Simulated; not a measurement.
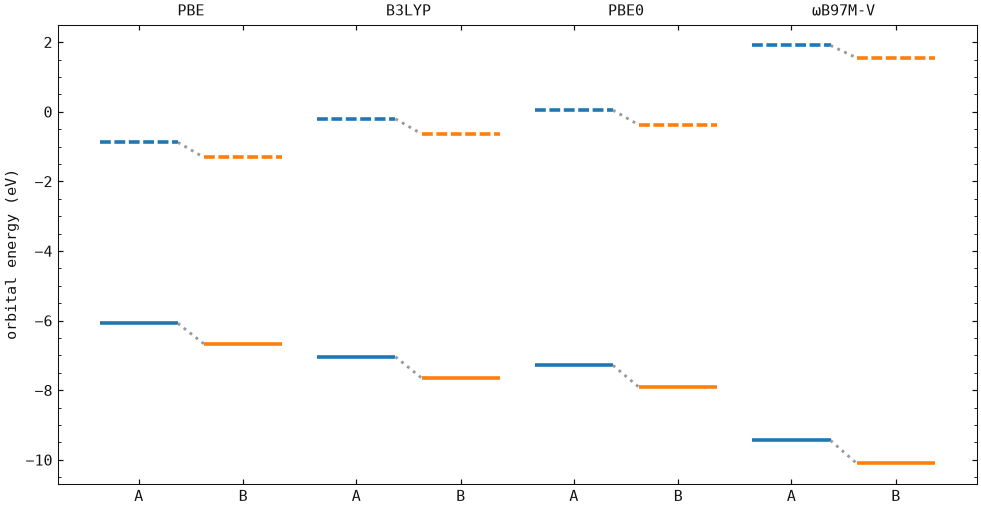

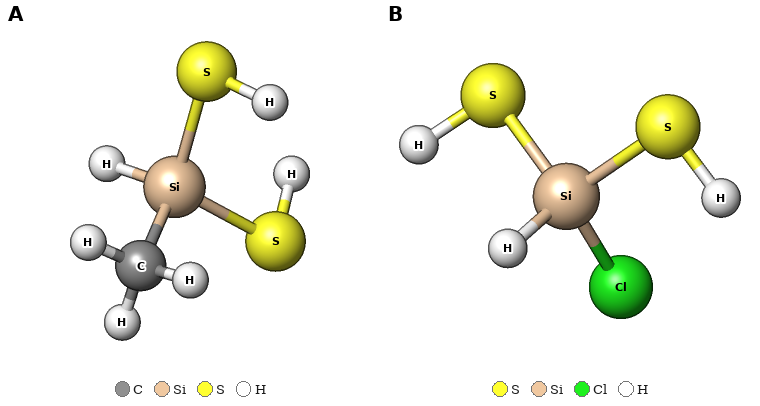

One change: A, CH₆S₂Si (SMILES C[SiH](S)S), becomes B, SiH₃S₂Cl (SMILES S[SiH](S)Cl). CH₃ on Si is replaced by Cl. HOMO (solid) and LUMO (dashed) computed in def2-TZVPP at PBE0-D4/def2-TZVP geometries, both minima by their frequencies, gas phase. Empty levels above zero depend strongly on the basis.

> What does the change do to HOMO and LUMO?

PBE: the HOMO falls by 0.59 eV, the LUMO falls by 0.43 eV, and the separation goes from 5.20 to 5.36 eV. B3LYP: the HOMO falls by 0.61 eV, the LUMO falls by 0.43 eV, and the separation goes from 6.84 to 7.01 eV. PBE0: the HOMO falls by 0.63 eV, the LUMO falls by 0.43 eV, and the separation goes from 7.33 to 7.54 eV. ωB97M-V: the HOMO falls by 0.66 eV, the LUMO falls by 0.36 eV, and the separation goes from 11.35 to 11.65 eV.

> Do the functionals agree on the effect?

They agree on the direction for both levels; the HOMO shift lies between −0.66 and −0.59 eV and the LUMO shift between −0.43 and −0.36 eV, while the separations themselves differ by up to 6.3 eV between functionals.
